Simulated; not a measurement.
# Quasiparticle gap of MoSeO (2H monolayer (Janus)), part 2 of 2

Aim: the quasiparticle gap of MoSeO (2H monolayer (Janus)), starting from LDA.

LDA, then G0W0 on it, plane waves, PAW. Known limits of the many-body steps: not at the basis limit; coarse mesh for a sheet; no spin-orbit coupling.

So far. Step 3 (Bands along the symmetry lines): The gap is indirect, with the least direct gap 1.24 eV higher.

### Step 4. G0W0 on the 6×6×1 mesh

G0W0 replaces the xc potential by the self-energy, built once from these orbitals. Only a window of levels is corrected, while the sums run over the empty bands that the input names. This step takes PAW set soft_1 files.

This step: G0W0 on LDA, plane waves, PAW; PAW set soft_1.

input.yaml reads:

```yaml
crystal:
  lattice:
    - [3.0092173086, 0.0, 0.0]
    - [-1.5046086543, 2.6060586348, 0.0]
    - [0.0, 0.0, 28.9]
  atoms:
    - { symbol: Mo, position: [0.3333333333, 0.6666666667, 0.5115069025] }
    - { symbol: O, position: [0.6666666667, 0.3333333333, 0.5492521945] }
    - { symbol: Se, position: [0.6666666667, 0.3333333333, 0.4507478055] }
  periodic: [true, true, false]
kpoints:
  mp_grid: { grid: [6, 6, 1] }
hamiltonian:
  xc: lda
  pseudopotentials: { kind: paw, paw: { folder: soft_1 }, xc_functional: pbe }
scf:
  occupations: { method: fixed }
  convergence: { dr2_threshold: 1.0e-10 }
gw:
  n_empty_bands: 439
  ecut_chi: 90.0
  qp_bands: [v2, c2]
  qp_kpoints: band_edges
  screening: { model: contour_deformation }
```

Command:

```sh
$ dft run input.yaml --threads 4 --pin off --max-ram 17510MiB --backend cpu --events-out ev --progress --plain --runs-dir out
```

Numbers of over 12 decimals in the logs are rounded to 6 here.

Log:

```text
[...]
Crystal: 3 atoms, lattice volume = 226.639 Å³
Basis set: ecut = 420 eV, 4309 PW (Γ)
Bands: 22, of which v1, the nominal top of the filled ones, is band 18 counted from 1 (17 counted from 0)
Symmetry: 6 space group operations
[...]
k-points: 7 of 36 (time reversal used)
[...]
SCF iter   1: F=—  HF=-10785.305940 eV  |F-HF|=—  |Δ(HF+E_count)|=         —  Δρ=6.52e-2  dr2=1.19e1  ethr=3.10e-3  ⟨swp⟩=7.6  Hψ=924  notcnv=0  defer=14
[...]
SCF iter  15: F=-10782.376968 eV  HF=-10782.376968 eV  |F-HF|=4.37e-11  |Δ(HF+E_count)|=  6.18e-11  Δρ=7.13e-8  dr2=1.87e-11  ethr=1.00e-12  ⟨swp⟩=9.9  Hψ=1005  notcnv=0
SCF 1 converged in 15 iterations: F = -10782.376968 eV  dr2 = 1.87e-11
[...]
G₀W₀ screening: q 1/7
[... further progress lines ...]
SCF converged after 15 iterations
Free energy (F): -10782.376968 eV
[...]
Internal energy: -10782.376968 eV  (E = F + TS)
E sigma→0 (E₀):  -10782.376968 eV
Fermi energy:    -5.502906 eV
[...]
--- Band table (eV; the first three rows and the last of 7) ---
  k-point 0: bands = [... 14 lower, -9.4560, -7.2308, -7.2308, -5.5029, -3.3493, -3.3493, -2.3762, -2.3762]
  k-point 1: bands = [... 14 lower, -9.2843, -8.1543, -7.5083, -6.0258, -3.8786, -3.2937, -3.0888, -2.2992]
  k-point 2: bands = [... 14 lower, -10.3894, -8.6462, -7.4802, -6.9083, -4.2697, -3.5825, -2.5656, -1.7137]
  k-point 6: bands = [... 14 lower, -10.4619, -9.7114, -8.5987, -6.7433, -4.6231, -3.1792, -2.2424, -1.7544]
--- G₀W₀: contour deformation, 7 samples at zero and on the imaginary axis and 2 off it, 36 q-points, 439 empty bands' worth ---
  eigenvalues of the whole cell's RPA ε∞ on this k-mesh (on a slab, of 1 + 4πα/V) = 1.1514, 3.8405, 3.8405; static W/v taken at q = 0 is 0.478126
  gw.qp_kpoints: band_edges: 7 of 7 stored k-points solved, in 1 pass; an edge of the gap read off the rows below is read off those points alone
    ik  band        ε_KS         Σx   Σc(E_QP)       V_xc       Z   E_QP_lin       E_QP  E_QP is
     0    17     -7.2308   -21.1055     1.1553   -20.0726  0.7164    -7.1088    -7.1084  root
     0    18     -5.5029   -21.1637     1.2457   -20.0704  0.7092    -5.3509    -5.3505  root
     0    19     -3.3493   -16.7219    -4.3183   -22.0518  0.7040    -2.3019    -2.3377  root
     0    20     -3.3493   -16.7219    -4.3183   -22.0518  0.7040    -2.3019    -2.3377  root
     1    17     -7.5083   -20.5768     1.2078   -19.4355  0.7167    -7.4417    -7.4418  root
     1    18     -6.0258   -21.8719     1.5685   -20.4601  0.7066    -5.8697    -5.8691  root
     1    19     -3.8786   -14.3612    -3.9856   -19.2210  0.7257    -2.9771    -3.0045  root
     1    20     -3.2937   -16.4338    -4.0412   -21.4029  0.7047    -2.3338    -2.3658  root
     2    17     -7.4802   -20.3160     1.5298   -18.7438  0.7225    -7.5227    -7.5226  root
     2    18     -6.9083   -21.1931     1.8395   -19.4515  0.7008    -6.8107    -6.8105  root
     2    19     -4.2697   -14.5777    -4.0421   -19.5016  0.7202    -3.3600    -3.3879  root
     2    20     -3.5825   -16.3026    -4.2648   -21.5077  0.7094    -2.6103    -2.6421  root
     3    17     -7.2903   -20.3379     1.8085   -18.4252  0.7285    -7.3948    -7.3946  root
     3    18     -6.6758   -21.1915     1.8549   -19.4094  0.7061    -6.6031    -6.6029  root
     3    19     -4.0783   -14.7765    -4.4693   -20.1391  0.7102    -3.1525    -3.1849  root
     3    20     -3.4781   -17.0204    -4.7064   -22.7281  0.7021    -2.4364    -2.4768  root
     4    17     -8.1347   -19.3338     1.6939   -17.5129  0.7179    -8.2620    -8.2617  root
     4    18     -6.5907   -21.5362     1.6880   -19.9707  0.7090    -6.4685    -6.4681  root
     4    19     -4.3650   -14.7575    -3.8249   -19.4721  0.7253    -3.4506    -3.4753  root
     4    20     -3.5247   -15.3955    -4.3904   -20.6780  0.7062    -2.6003    -2.6327  root
     5    17     -8.4996   -21.2953     2.8906   -18.2341  0.7016    -8.6711    -8.6703  root
     5    18     -6.6487   -20.6612     1.2622   -19.5119  0.7142    -6.5361    -6.5358  root
     5    19     -4.2620   -15.3432    -4.0726   -20.3086  0.7120    -3.3385    -3.3693  root
     5    20     -3.4039   -16.0720    -4.5749   -21.5984  0.7022    -2.4174    -2.4524  root
     6    17     -8.5987   -22.4183     3.3058   -18.9879  0.6889    -8.7237    -8.7233  root
     6    18     -6.7433   -19.8382     0.7140   -19.2830  0.7180    -6.5850    -6.5844  root
     6    19     -4.6231   -16.1670    -3.9884   -21.0827  0.7107    -3.6677    -3.6957  root
     6    20     -3.1792   -14.6817    -4.3337   -19.9252  0.7095    -2.2414    -2.2694  root
```

The job ended after 4.1 min (4 threads of Arm Neoverse V1, shared host; peak memory 3.6 GiB; 16 min of CPU time).

This step gave:

- bands summed: 457
- plane waves in the screening matrix: 447
- q-points in the mesh: 36
- G0W0 gap on the mesh: 1.655 eV
- k of the valence top: 0, 0, 0
- k of the conduction bottom: 0.3333, 0.3333, 0
- starting gap on the mesh: 0.8798 eV
- Z at the valence top: 0.7092
- Z at the conduction bottom: 0.7107
- least direct G0W0 gap on the computed points: 2.865 eV

The gap on the mesh goes from 0.88 eV to 1.65 eV, a correction of +0.77 eV. Between the two edge states, bare exchange in place of the xc potential would open the gap by 6.01 eV, and correlation takes back 5.23 eV.

Limits: finite bands, cutoff and mesh; coarse mesh for a sheet; no spin-orbit coupling. v1 is the top filled band, c1 the lowest empty one. The levels before and after the correction (eV, zero at the valence-band top of each column):

|  | conduction bottom | valence top |
| --- | --- | --- |
| Kohn-Sham | 0.88 | 0.00 |
| G0W0 | 1.65 | 0.00 |

|  | level | occupation | energy (eV) |
| --- | --- | --- | --- |
| Kohn-Sham | Γ v2 | 2 | -1.728 |
| Kohn-Sham | Γ v1 | 2 | 0.000 |
| Kohn-Sham | Γ c1-c2 | 0 | 2.154 |
| Kohn-Sham | (0.333 0.333 0) v2 | 2 | -3.096 |
| Kohn-Sham | (0.333 0.333 0) v1 | 2 | -1.240 |
| Kohn-Sham | (0.333 0.333 0) c1 | 0 | 0.880 |
| Kohn-Sham | (0.333 0.333 0) c2 | 0 | 2.324 |
| G0W0 | Γ v2 | 2 | -1.758 |
| G0W0 | Γ v1 | 2 | 0.000 |
| G0W0 | Γ c1-c2 | 0 | 3.013 |
| G0W0 | (0.333 0.333 0) v2 | 2 | -3.373 |
| G0W0 | (0.333 0.333 0) v1 | 2 | -1.234 |
| G0W0 | (0.333 0.333 0) c1 | 0 | 1.655 |
| G0W0 | (0.333 0.333 0) c2 | 0 | 3.081 |

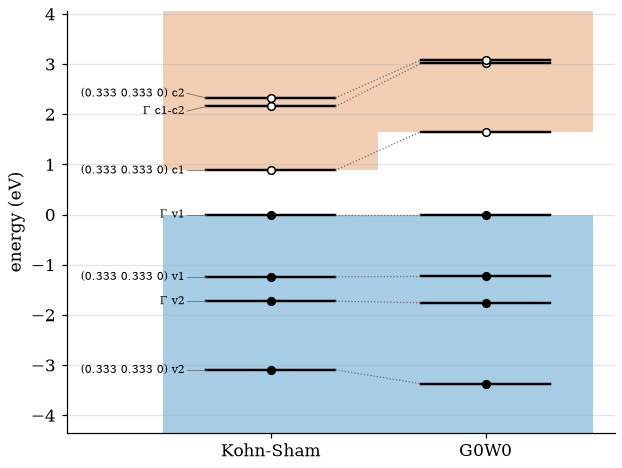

Levels before and after the correction. Shaded: valence and conduction bands. Filled marks are occupied levels, open marks empty ones.

The parts of the quasiparticle energy at the two band edges (eV; QP = start + Σx + Σc − Vxc):

| run | edge | start | Σx | Σc | Vxc | Z | QP |
| --- | --- | --- | --- | --- | --- | --- | --- |
| G0W0 | valence top | -5.50 | -21.16 | 1.25 | -20.07 | 0.71 | -5.35 |
| G0W0 | conduction bottom | -4.62 | -16.17 | -3.99 | -21.08 | 0.71 | -3.70 |

### Step 5. Spin-orbit coupling

Spin-orbit coupling can split or shift the edges; a non-collinear run measures by how much.

This step: DFT, LDA with spin-orbit coupling, plane waves, PAW; PAW set soft_1.

input.yaml reads:

```yaml
crystal:
  lattice:
    - [3.0092173086, 0.0, 0.0]
    - [-1.5046086543, 2.6060586348, 0.0]
    - [0.0, 0.0, 28.9]
  atoms:
    - { symbol: Mo, position: [0.3333333333, 0.6666666667, 0.5115069025] }
    - { symbol: O, position: [0.6666666667, 0.3333333333, 0.5492521945] }
    - { symbol: Se, position: [0.6666666667, 0.3333333333, 0.4507478055] }
  periodic: [true, true, false]
kpoints:
  mp_grid: { grid: [9, 9, 1] }
  band_path:
    path:
      - [0, 0, 0]
      - [0.5, 0, 0]
      - [0.3333333333333, 0.3333333333333, 0]
      - [0, 0, 0]
    npoints: 10
hamiltonian:
  xc: lda
  pseudopotentials: { kind: paw_fr, paw: { folder: soft_1 }, xc_functional: pbe }
scf:
  occupations: { method: fermi_dirac, width: 0.02 }
  n_extra_bands: 10
magnetization:
  noncollinear: true
  spin_orbit: true
output:
  eigenvalues: true
  forces: true
  stress: true
```

Log:

```text
[...]
non-collinear run that drives no moment, with spin-orbit: no starting moment large enough to seed its density (crystal.atoms[].spin), no starting occupations that ask for one, no magnetisation constraint and no magnetic field, so the semilocal B_xc is pinned to zero
Crystal: 3 atoms, lattice volume = 226.639 Å³
Basis set: ecut = 420 eV, 4309 PW (Γ)
Bands: 46, of which v1, the nominal top of the filled ones, is band 36 counted from 1 (35 counted from 0)
Symmetry: 6 space group operations + 6 with time reversal
[...]
k-points: 12 of 81 (time reversal used)
Projection manifold: j_resolved (fully-relativistic pseudo-atomic orbitals)
[...]
SCF iter   1: F=—  HF=-10786.592998 eV  |F-HF|=—  |Δ(HF+E_count)|=         —  Δρ=6.52e-2  dr2=1.19e1  dr2_m=0.00e0 (ungated)  ethr=3.10e-3  |M|=0.00e0 ∫|m|=0.00e0 μB  |m|>n=0.0e0 m-floor=0.0e0 τ_xc=0.0e0  β_m=0.30  ⟨swp⟩=18.2  Hψ=4601  notcnv=0  defer=1
[...]
spin=Noncollinear: Resta preconditioning applied to the charge; magnetization (m_x, m_y, m_z) channels mix plain (no charge-response kernel on spin).
SCF iter   2: F=—  HF=-10783.899423 eV  |F-HF|=—  |Δ(HF+E_count)|=    2.69e0  Δρ=2.06e-2  dr2=7.81e-1  dr2_m=0.00e0 (ungated)  ethr=3.10e-3  |M|=0.00e0 ∫|m|=0.00e0 μB  |m|>n=0.0e0 m-floor=0.0e0 τ_xc=0.0e0  β_m=0.30  ⟨swp⟩=4.9  Hψ=1539  notcnv=0  defer=24
[...]
SCF iter  10: F=-10783.657542 eV  HF=-10783.657542 eV  |F-HF|=9.78e-9  |Δ(HF+E_count)|=   2.24e-7  Δρ=3.53e-6  dr2=2.24e-8  dr2_m=0.00e0 (ungated)  ethr=2.78e-10  |M|=0.00e0 ∫|m|=0.00e0 μB  |m|>n=0.0e0 m-floor=0.0e0 τ_xc=0.0e0  ⟨swp⟩=25.7  Hψ=4132  notcnv=0
SCF 1 converged in 10 iterations: F = -10783.657542 eV  dr2 = 2.24e-8
[...]
SCF converged after 10 iterations
Magnetization: |M| = 0.0000 μB,  M = (+0.0000, +0.0000, +0.0000) μB
Absolute magnetization: 0.0000 μB (∫|m|)
  site 0: m = (+0.0000, +0.0000, +0.0000) μB, |m| = 0.0000 μB  (R = 0.85 Å)
  site 1: m = (+0.0000, +0.0000, +0.0000) μB, |m| = 0.0000 μB  (R = 0.85 Å)
  site 2: m = (+0.0000, +0.0000, +0.0000) μB, |m| = 0.0000 μB  (R = 1.02 Å)
Free energy (F): -10783.657542 eV
[...]
Internal energy: -10783.657542 eV  (E = F + TS)
E sigma→0 (E₀):  -10783.657542 eV
Fermi energy:    -5.070638 eV
[...]
--- Forces (eV/Å), atoms counted from 1 ---
  atom   1  Mo    -0.00000000     0.00000000     0.00849181
  atom   2  O     -0.00000000     0.00000000    -0.00418930
  atom   3  Se    -0.00000000     0.00000000    -0.00447289
  max |Σ_I F_I| component: 1.70e-4 eV/Å
--- 2D stress c σ (N/m, compression-positive) ---
        0.020105       0.000000       0.000000
        0.000000       0.020105       0.000000
        0.000000       0.000000       0.000000
  P = ½ c Tr σ = 0.0201 N/m
--- Band table (eV; the first three rows and the last of 12) ---
  k-point 0: bands = [... 32 lower, -7.1897, -7.1897, -5.5001, -5.5001, -3.3555, -3.3555, -3.3421, -3.3421, ... 6 higher]
  k-point 1: bands = [... 32 lower, -7.3992, -7.3692, -5.7127, -5.7099, -3.5481, -3.4782, -3.2727, -3.2278, ... 6 higher]
  k-point 2: bands = [... 32 lower, -7.5874, -7.5511, -6.4294, -6.4029, -4.2070, -4.1448, -3.4303, -3.4095, ... 6 higher]
  k-point 11: bands = [... 32 lower, -8.6102, -8.5895, -6.8178, -6.6647, -4.6360, -4.6114, -3.1975, -3.1584, ... 6 higher]
  ° read free of the cell's end (the report's vacuum.weakly_bound_levels)
```

Wall time 31 s (4 threads); peak memory 1.1 GiB; 1.9 min of CPU time.

Numbers from this step:

```yaml
filled_bands: 36
gap: 0.8641 eV
valence_top_at: Γ
conduction_bottom_at: K
least_direct_gap: 2.029 eV
cell_height: 28.9 Å
thickness_between_outer_atoms: 2.847 Å
ionisation_potential_top_face: 6.657 eV
electron_affinity_top_face: 5.792 eV
```

The gap stands −0.01 eV against LDA.

With spin-orbit coupling the LDA gap goes from 0.879 eV to 0.864 eV, a change of −0.015 eV, read at the same corners and edge points and on the mesh. Added to the G0W0 gap, 1.655 eV, it gives 1.640 eV.

### Step 6. What came out

```yaml
lda_gap: 0.88 eV, indirect
g0w0_gap_on_the_mesh: 1.65 eV, from k = Γ to k = (0.333, 0.333, 0.000)
with_the_spin_orbit_change: 1.64 eV
gw_settings: 6×6×1 mesh, 439 empty bands, screening to 90 eV, PAW set soft_1 files
known_limits: not at the basis limit; coarse mesh for a sheet
```

**Reading.** G0W0 changes the gap by +0.77 eV, from 0.88 eV to 1.65 eV on the mesh: the valence edge shifts by +0.15 eV and the conduction edge by +0.93 eV on the run's own scale; in a sheet such absolute shifts are far from their band limit. Z is 0.71 and 0.71 at the edges, as usual for well-defined quasiparticles. The GW step took 4.1 min, about 49 times the 5.1 s of the LDA step. Bands and cutoff are finite, so the gap is not at the basis limit. The miss can reach some tenths of an eV and take either sign; the mesh is an error of its own. The mesh in the plane is coarse for a sheet; gap and any exciton binding can still move on denser ones.

[Paths, hosts, dates, memory and timing lines, banners, echoed tables and standing remarks are left out of the program output.]

[Logs are printed without paths, hosts, clocks, repeated set-up lines and the standing remarks that a program may print on its own settings, such as how far it seeks lower states.]

[Runs of the session that timed out or met a known fault of the program may be left out.]

[Cells called generated may have been cut or substituted from an entry of the Crystallography Open Database or the Materials Project.]

[Hosts, paths, dates, database ids (printed as entryN), source tags and the programs' standing remarks are cut or masked in the printed files.]
